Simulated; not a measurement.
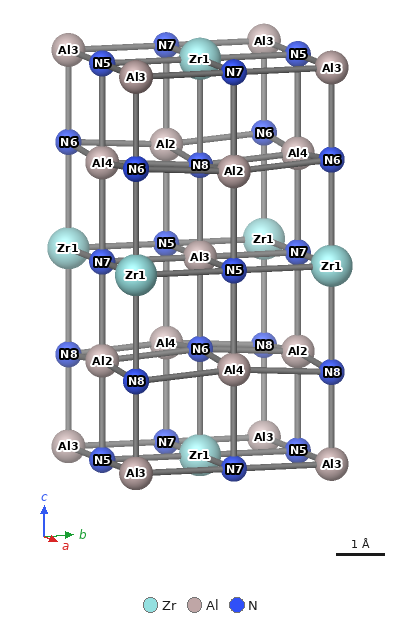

**Figure 1.** The input geometry (ball-and-stick view of the cell 2 times as large as that of the calculation, set on its symmetry axes, seen slightly off an axis; atoms are numbered from 1 in the order of the input). Near neighbours in the crystal (not all of them lie inside the picture): Zr has 6 N at 2.16 to 2.24 Å; Al has 6 N at 1.94 to 2.17 Å; N has 4 Al at 2.09 to 2.16 Å and 2 Zr at 2.16 Å; N has 5 Al at 1.94 to 2.17 Å and 1 Zr at 2.24 Å.

# Run report: ZrAl₃N₄, single-point calculation

System: ZrAl₃N₄ (8 atoms in the cell).
Method: DFT, PBE, plane waves, PAW, spin-polarised.

The structure was made by a generator, so it may or may not be a known phase. Figures and captions count atoms from 1; the log counts them from 0 in places.

Output:
```
Warning: basis.ecutwfc = 400 eV is below the records' recommended 420 eV, and the density's cutoff is lower with it unless basis.ecutrho_ratio is high enough to keep the records' density cutoff: compare with a run at a higher cutoff
Warning: where an SCF of this run starts from atoms to list the orders of its open shells, Zr (site 0, from 0) starts with 2.00 μB on its 4d shell, in the place of the 3.00 μB that the deck gives it: its open shells can hold no more by Hund's first rule. To start from spheres of the given moment, type scf.initial_density.shell_occupations: []
Warning: where an SCF of this run starts from atoms to list the orders of its open shells, Al (sites 1, 3, from 0) starts with 1.00 μB on its 3p shell, in the place of the 2.00 μB that the deck gives it: its open shells can hold no more by Hund's first rule. To start from spheres of the given moment, type scf.initial_density.shell_occupations: []
Warning: where an SCF of this run starts from atoms to list the orders of its open shells, Al (site 2, from 0) starts with 1.00 μB on its 3p shell, in the place of the 3.00 μB that the deck gives it: its open shells can hold no more by Hund's first rule. To start from spheres of the given moment, type scf.initial_density.shell_occupations: []
Engine: dft, x86_64-unknown-linux-gnu
Pseudopotentials: kind: paw
Pseudopotential: Zr, paw, valence charge 12, recommended cutoff 420 eV (normal), Zr.paw
Pseudopotential: Al, paw, valence charge 3, recommended cutoff 420 eV (normal), Al.paw
Pseudopotential: N, paw, valence charge 5, recommended cutoff 420 eV (normal), N.paw
Functional definition: PBE
  parameter kappa = 0.804
  parameter beta = 0.06672455060314922
  exchange = pbe_x(kappa = kappa, mu = beta*pi^2/3)
  correlation = pbe_c(beta = beta)
Crystal: 8 atoms, lattice volume = 77.956 Å³
Basis set: ecut = 400 eV, 1409 PW (Γ), exchange–correlation on 108×108×108 points (8 copies of the dense FFT grid, shifted against one another)
Bands: 39, of which v1, the nominal top of the filled ones, is band 21 counted from 1 (20 counted from 0)
Symmetry: 16 space group operations
Space group: I4/mmm (ITA 139), of the structure as read, at distance tolerance 4.3e-5 Å
Magnetic group: BNS 139.531 (UNI 1191), of the structure as read, at distance tolerance 4.3e-5 Å
k-points: 163 of 1728
Non-local potential: Zr, projectors of the file, l = 0: 3, l = 1: 2, l = 2: 2, l = 3: 2
Non-local potential: Al, projectors of the file, l = 0: 2, l = 1: 2, l = 2: 1
Non-local potential: N, projectors of the file, l = 0: 2, l = 1: 2, l = 2: 1
PAW form: soft (Blöchl's): semilocal exchange-correlation on the pseudo side does not see the compensation charge
PAW one-centre angular grid: Zr, 590 points (default); XC on 64 Gauss nodes
PAW one-centre angular grid: Al, 110 points (default); XC on 64 Gauss nodes
PAW one-centre angular grid: N, 110 points (default); XC on 64 Gauss nodes
Initial density: superposition of atomic densities (chi_scale 0.1, normalization cell, long waves kept (reshape's long-wave potential 0.00 eV rms))
Starting moments: Σ|m| = 20 μB on 8 of 8 sites
Initial wavefunctions: pseudopotential atomic-orbital guess
Functional: x = pbe(κ = 0.804, μ = 0.2195149727645171), c = pbe(β = 0.06672455060314922)
SCF iter   1: F=—  HF=-7328.250810 eV  |F-HF|=—  |Δ(HF+E_count)|=         —  Δρ=1.61e-1 (↑1.52e-1 ↓1.61e-1)  dr2=5.44e0  dr2_m=1.69e1  M=0.773 μB ∫|m|=0.961 μB  β_m=0.30  ethr=3.10e-3  ⟨swp⟩=8.4  Hψ=64506  notcnv=0
Mixer restart at iter 1: flushing history
preconditioner: auto → Kerker (q_TF=auto, 2.451 Å⁻¹)  [metal: Δε(μ)=0.002 eV  Ē_g=14.610 eV  σ=0.100 eV  W_gap=0.01  n_scr=14 (ndim 8)  ℏωp=24.2 eV  f_vac=0.000  D(μ)=1.56/eV (n_scr^D=10)]
spin=Collinear: Kerker preconditioning applied to the charge; magnetization (m = ρ↑ − ρ↓) channel mixes plain (no charge-response kernel on spin).
SCF iter   2: F=—  HF=-7332.377566 eV  |F-HF|=—  |Δ(HF+E_count)|=    4.13e0  Δρ=1.18e-1 (↑1.02e-1 ↓1.18e-1)  dr2=3.63e0  dr2_m=8.31e0  M=0.671 μB ∫|m|=0.807 μB  β_m=0.65  ethr=3.10e-3  ⟨swp⟩=2.0  Hψ=19381  notcnv=0  defer=1864
SCF iter   3: F=—  HF=-7340.414462 eV  |F-HF|=—  |Δ(HF+E_count)|=    8.04e0  Δρ=1.23e-2 (↑1.22e-2 ↓1.23e-2)  dr2=5.29e-1  dr2_m=1.73e-2  M=0.159 μB ∫|m|=0.218 μB  β_m=0.82  ethr=3.10e-3  ⟨swp⟩=2.6  Hψ=24597  notcnv=0  defer=1848
SCF iter   4: F=—  HF=-7340.399833 eV  |F-HF|=—  |Δ(HF+E_count)|=   1.46e-2  Δρ=4.03e-3 (↑3.29e-3 ↓4.03e-3)  dr2=2.20e-2  dr2_m=2.10e-3  M=0.028 μB ∫|m|=0.048 μB  β_m=0.91  ethr=1.29e-3  ⟨swp⟩=2.9  Hψ=24022  notcnv=0  defer=1776
SCF iter   5: F=—  HF=-7340.419917 eV  |F-HF|=—  |Δ(HF+E_count)|=   2.01e-2  Δρ=7.18e-4 (↑6.46e-4 ↓7.18e-4)  dr2=8.98e-4  dr2_m=9.07e-5  M=0.013 μB ∫|m|=0.018 μB  β_m=0.96  ethr=5.38e-5  ⟨swp⟩=2.4  Hψ=19526  notcnv=0  defer=1776
SCF iter   6: F=—  HF=-7340.420105 eV  |F-HF|=—  |Δ(HF+E_count)|=   1.88e-4  Δρ=2.37e-4 (↑1.80e-4 ↓2.37e-4)  dr2=1.33e-4  dr2_m=6.33e-6  M=0.004 μB ∫|m|=0.006 μB  β_m=0.98  ethr=2.19e-6  ⟨swp⟩=2.1  Hψ=18266  notcnv=0  defer=1776
SCF iter   7: F=—  HF=-7340.420109 eV  |F-HF|=—  |Δ(HF+E_count)|=   3.85e-6  Δρ=5.99e-5 (↑4.88e-5 ↓5.99e-5)  dr2=6.83e-6  dr2_m=7.26e-7  M=0.002 μB ∫|m|=0.002 μB  β_m=0.99  ethr=3.25e-7  ⟨swp⟩=2.1  Hψ=17516  notcnv=0  defer=1776
SCF iter   8: F=—  HF=-7340.420117 eV  |F-HF|=—  |Δ(HF+E_count)|=   8.36e-6  Δρ=1.80e-5 (↑1.80e-5 ↓1.05e-5)  dr2=8.94e-7  dr2_m=3.00e-8  M=0.000 μB ∫|m|=0.000 μB  β_m=0.99  ethr=1.67e-8  ⟨swp⟩=2.2  Hψ=18703  notcnv=0  defer=1776
SCF iter   9: F=—  HF=-7340.420117 eV  |F-HF|=—  |Δ(HF+E_count)|=   2.18e-8  Δρ=3.86e-6 (↑3.53e-6 ↓3.86e-6)  dr2=3.22e-8  dr2_m=3.05e-9  M=0.000 μB ∫|m|=0.000 μB  β_m=1.00  ethr=2.18e-9  ⟨swp⟩=2.1  Hψ=18190  notcnv=0  defer=1776
SCF iter  10: F=—  HF=-7340.420117 eV  |F-HF|=—  |Δ(HF+E_count)|=   1.92e-8  Δρ=1.08e-6 (↑1.08e-6 ↓1.04e-6)  dr2=3.34e-9  dr2_m=1.19e-10  M=0.000 μB ∫|m|=0.000 μB  β_m=1.00  ethr=7.86e-11  ⟨swp⟩=2.0  Hψ=18329  notcnv=0  defer=1776
SCF iter  11: F=-7340.420117 eV  HF=-7340.420117 eV  |F-HF|=6.79e-10  |Δ(HF+E_count)|=  2.23e-10  Δρ=5.12e-7 (↑4.17e-7 ↓5.12e-7)  dr2=7.96e-10  dr2_m=2.90e-12  M=0.000 μB ∫|m|=0.000 μB  ethr=8.15e-12  ⟨swp⟩=7.7  Hψ=52493  notcnv=0
SCF 1 converged in 11 iterations: F = -7340.420117 eV  dr2 = 7.96e-10
  greatest PAW one-centre occupation: 0.996 electrons in one spin orbital (limit 2), on the Zr atom at site 0 (counted from 0), in its partial waves of l = 0
```

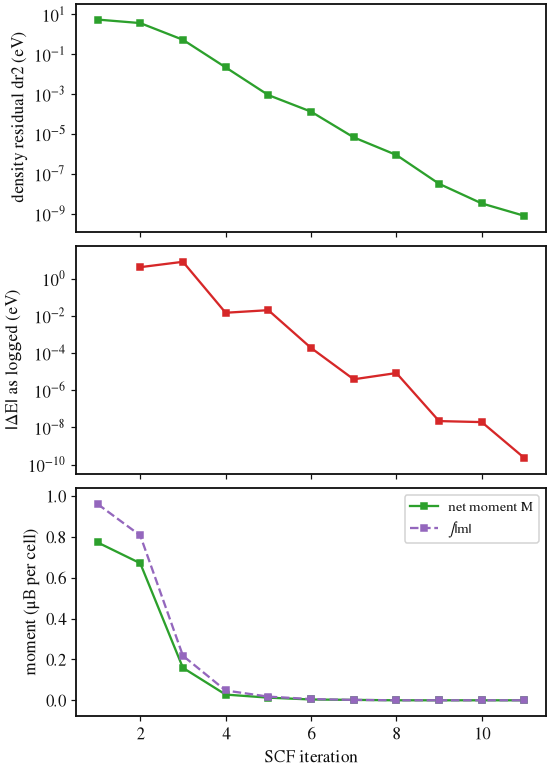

**Figure 2.** Convergence of the self-consistent field: density residual dr2, size of the energy change and magnetic moment against the SCF iteration. The residual falls at every step. The net moment goes from 0.8 to 0.0 μB per cell, and ∫|m| falls to zero.

```
WARN: the starting moments were not kept: the SCF closed with an absolute magnetisation of 2.3e-6 μB, where they sum to 20 μB in size (8 sites). That is at most 0.1 of that sum. Measured as dr2_m measures the in/out step, that magnetisation stands 5.7e-13 eV from none, at or under the dr2_threshold of 1.0e-7 eV: it is no larger than a step whose dr2_m would equal this threshold. The system may hold no moment; this SCF shows only that its start led to no more than that. To try another start: raise the starting moments (crystal.atoms[].spin, magnetization.per_species, magnetization.initial_magnetization, or on a non-collinear deck that types none of these the spinor_matrix: blocks that start its atoms; where the total moment is fixed, keep their sum and leave initial_magnetization as it is; typed ones take the place of any that the run laid by itself, positive ones on a crystal's lanthanoids without a Hubbard term where scf.initial_density.shell_occupations: [] is typed) or, if the notice of its spin-set hold's release reads "site moments contracting" or "site moments show no strong build", lengthen the hold (scf.mixing.spin_hold: { on: { confirm: 4 } }). Each may lead to a state that holds a moment. A second SCF, from the converged charge density, with the starting moments and any scf.initial_density.shell_occupations laid on it anew, would have followed, and was not run: the deck does not ask for one (magnetization.retry_lost_moments is false, the default). To let it run, set magnetization.retry_lost_moments: true and run the deck again, where that key's refused combinations let it; where memory then withholds it, that run's warning says so.
SCF converged after 11 iterations
Magnetization: 0.0000 μB (20.5000 up, 20.5000 down)
Absolute magnetization: 0.0000 μB (∫|ρ↑−ρ↓|, with the PAW one-centre terms)
Spin contamination: 0.0000 ħ² per cell (⟨S²⟩ above its minimum at these occupations)
Per-site moments (μB) at R_I (Å): [(5.469785377751251e-8, 0.8909389324275001), (9.05283944619058e-8, 0.8616621296868751), (3.009343914143635e-8, 0.7998549879383857), (9.0528394450537e-8, 0.8616621296868751), (-1.4025618648015664e-7, 0.8616621296868751), (-3.278606009886621e-7, 0.7998549879383857), (-1.4025618639217887e-7, 0.8616621296868751), (-3.278606010230211e-7, 0.7998549879383858)]
Free energy (F): -7340.420117 eV
Harris-Foulkes:  -7340.420117 eV  (|F-HF|=6.79e-10)
Internal energy: -7340.412102 eV  (E = F + TS)
E sigma→0 (E₀):  -7340.416110 eV
Entropy (-TS):   -0.008015 eV (-1.002 meV/atom)
Fermi energy:    14.865841 eV
--- Per-component energies (eV) ---
  E_band       = 53.086287
  E_kinetic    = 949.536381
  E_local      = -1410.029187  (includes V_loc(G=0)·N_el)
  E_nonlocal   = 284.086958
  E_hartree    = 496.113397
  E_xc         = -531.279511
  E_vxc        = -597.215177  (∫ρ·V_xc dr)
  E_paw        = -4863.233975  (= ΣΔE_a)
  E_vpaw       = -165.519724  (= ΣTr[D̂ρ^β])
  E_aug_tail   = -0.000000  (compensation charges beyond the density's cutoff)
  E_ewald      = -2265.606165
  E_smearing   = -0.008015  (= −TS)
  E_closure    = -0.000000  (closes the sum)
  Σ components = -7340.420117   (vs F -7340.420117, Δ=0.00e0)
--- Forces (eV/Å), atoms counted from 1 ---
  atom   1  Zr     0.00000000     0.00000000     0.00000000
  atom   2  Al     0.00000000     0.00000000     0.00000000
  atom   3  Al     0.00000000    -0.00000000     0.00000000
  atom   4  Al     0.00000000     0.00000000     0.00000000
  atom   5  N      0.00000000     0.00000000     0.00000000
  atom   6  N      0.00000000     0.00000000    -0.00601099
  atom   7  N      0.00000000     0.00000000     0.00000000
  atom   8  N      0.00000000     0.00000000     0.00601099
  max |Σ_I F_I| component: 4.19e-17 eV/Å
--- Stress (GPa, compression-positive) ---
       -0.021450       0.000000       0.000000
        0.000000      -0.021450       0.000000
        0.000000       0.000000       0.028791
  P = ⅓ Tr σ = -0.0047 GPa (-0.047 kbar)
--- Band table (eV; the first three rows and the last of 326) ---
  k-point 0 ↑: bands = ["-34.8646", "-13.2587", "-13.1816", "-13.1816", "-4.2684", "-1.6951", "-1.3158", "-1.0142", "6.3962", "6.3962", "6.4249", "7.5813", "7.6326", "7.6326", "8.0538", "10.3451", "10.3451", "11.2955", "11.8502", "11.8502", "13.3727", "14.7173", "15.7413", "15.7413", "16.6602", "18.1499", "18.7666", "19.7965", "20.4560", "21.2825", "21.2825", "22.1906", "22.8608", "22.8608", "24.1583", "25.3428", "25.3428", "25.6445", "26.2141"]
  k-point 1 ↑: bands = ["-34.8644", "-13.2587", "-13.1926", "-13.1910", "-4.1738", "-1.6569", "-1.2849", "-1.0701", "5.9290", "6.4360", "6.6253", "6.9876", "7.7466", "8.1069", "8.5065", "9.9733", "10.2875", "11.1810", "11.3898", "11.6552", "13.7871", "15.1009", "15.7466", "15.8008", "16.7745", "18.2673", "19.1434", "19.9885", "20.5115", "20.7132", "21.6042", "22.4040", "22.7331", "22.9512", "24.0448", "24.7909", "25.3234", "25.7583", "25.7896"]
  k-point 2 ↑: bands = ["-34.8637", "-13.2586", "-13.2218", "-13.2166", "-3.9024", "-1.5501", "-1.2133", "-1.2080", "5.2356", "6.1521", "6.5436", "7.2037", "8.0722", "8.7104", "8.9461", "9.3049", "10.0327", "10.4546", "10.8546", "11.3141", "14.6573", "15.8193", "15.8882", "15.9739", "17.1586", "18.5884", "19.7508", "20.2502", "20.4168", "20.7242", "21.4313", "22.3631", "23.1609", "23.2041", "23.4856", "24.0870", "24.8349", "25.2897", "25.5210"]
  k-point 162 ↓: bands = ["-34.8642", "-13.2963", "-13.1851", "-13.1851", "-3.0281", "-2.7665", "-1.8304", "-1.0801", "5.8938", "5.8938", "7.4968", "7.7671", "8.7856", "9.7167", "9.7167", "9.8068", "9.8186", "9.8186", "11.5011", "11.5011", "13.5761", "13.5761", "13.8558", "14.6438", "16.5003", "17.6256", "18.5719", "18.8215", "20.4740", "20.7435", "22.8339", "22.8339", "23.3761", "23.3761", "24.6752", "24.6752", "25.5299", "25.8060", "25.8060"]
```

This output came from the following input.

Input file:
```yaml
crystal:
  lattice:
    - [-2.1598519574, 2.1598519574, 4.1777557803]
    - [2.1598519574, -2.1598519574, 4.1777557803]
    - [2.1598519574, 2.1598519574, -4.1777557803]
  atoms:
    - { symbol: Zr, position: [0.5, 0.5, 0.0], spin: 3.0 }
    - { symbol: Al, position: [0.25, 0.75, 0.5], spin: 2.0 }
    - { symbol: Al, position: [0.0, 0.0, 0.0], spin: 3.0 }
    - { symbol: Al, position: [0.75, 0.25, 0.5], spin: 2.0 }
    - { symbol: "N", position: [0.0, 0.5, 0.5], spin: 2.0 }
    - { symbol: "N", position: [0.767932534, 0.767932534, 0.0], spin: 3.0 }
    - { symbol: "N", position: [0.5, 0.0, 0.5], spin: 2.0 }
    - { symbol: "N", position: [0.232067466, 0.232067466, 0.0], spin: 3.0 }
basis:
  ecutwfc: "400 eV"
  ecutrho_ratio: 9
kpoints:
  mp_grid: { grid: [12, 12, 12] }
hamiltonian:
  xc: pbe
scf:
  occupations: { method: gaussian, width: 0.1 }
output:
  forces: true
  eigenvalues: true
  stress: true
magnetization:
  spin_polarized: true
```

Run as:
```bash
dft run input.yaml --threads 1 --pin off --max-ram 2560MiB --backend cpu --events-out ev --progress --plain --runs-dir out
```

Results in brief:

| quantity | value |
| --- | --- |
| outcome | converged |
| space group (tolerance 0.01 Å) | I4/mmm (139) |
| electrons treated | 41 |
| free energy | −7340.4201 eV |
| Fermi energy | 14.866 eV |
| gap on the k-point mesh | none (metallic) |
| net moment of the cell | 0.00 μB |
| integrated absolute moment | 0.00 μB |
| pressure | 0.00 GPa |
| largest force (length of the vector) | 0.006 eV/Å |
| hardware | 1 thread of Intel Xeon @ 2.50GHz (Skylake/Cascade Lake), 189 GiB of memory available, shared host |
| wall time | 2.3 min |
| peak memory | 1 GiB |

Remarks:

Settings chosen away from the usual ones: magnetization set to {"spin_polarized": true}; basis.ecutwfc set to 400 eV (from 420); basis.ecutrho_ratio set to 9. These settings are looser than, or depart from, a standard set-up, so the numbers are not reference values for this system. Warnings of the run: the cutoff is below the recommended one; some starting moments were not kept.
